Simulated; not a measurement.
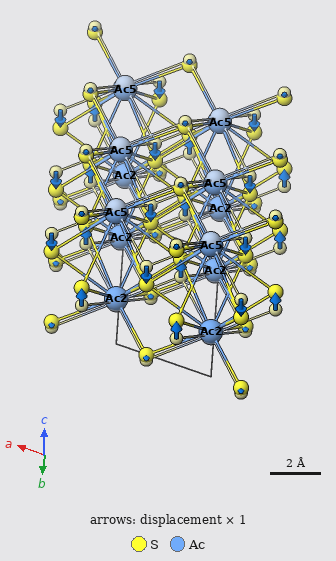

A relaxation of a slab of composition AcS2 (cut from the P-3m1 phase). The starting structure is drawn faded, the final one solid; blue arrows show the displacements, at their true length.

The picture is a ball-and-stick view of the 1 × 2 repeat of the cell, outlined in the plane, without the vacuum, seen from a free direction.

The slab is the (0 0 1) face of AcS2.

Theory: DFT PBE+D3(BJ), scalar-relativistic, plane waves, PAW. Settings: plane-wave cutoff 600 eV; k-point mesh 9 × 9 × 1; occupations gaussian; smearing width 0.1 eV; no spin polarisation; dipole correction; atoms relaxed in a fixed cell; force threshold 0.02 eV/Å; at most 60 steps.

Question: Atoms of which element are displaced furthest, and by how much?

Answer: Sulfur: up to 0.86 Å, against 0.17 Å for actinium.

Question: What did the optimiser do to the structure, and how much energy did it gain?

Answer: The largest moves relative to the structure's centre, 0.86 Å, are those of S atoms. Largest moves by element: S 0.86 Å, Ac 0.17 Å. The lattice vectors keep their values. Near-neighbour distances that change, for instance: Ac–S 4.195 → 3.453 Å, S–S 3.289 → 2.648 Å, Ac–S 2.939 → 3.306 Å, Ac–S 2.939 → 2.907 Å. New near contacts form: Ac–S (4.19 → 3.45 Å). Bond angles that change, for instance: Ac–S–Ac 102.0° → 87.4°, S–Ac–S 102.0° → 87.4°, S–Ac–S 180.0° → 167.8°. The energy falls by 0.921 eV per cell of the calculation in 8 geometry steps. Largest force component: 0.41 eV/Å at the start, 0.0027 eV/Å at the end. Cost: 3.3 min on 2 threads of Arm Neoverse V1 (shared host), peak memory 1.5 GiB.
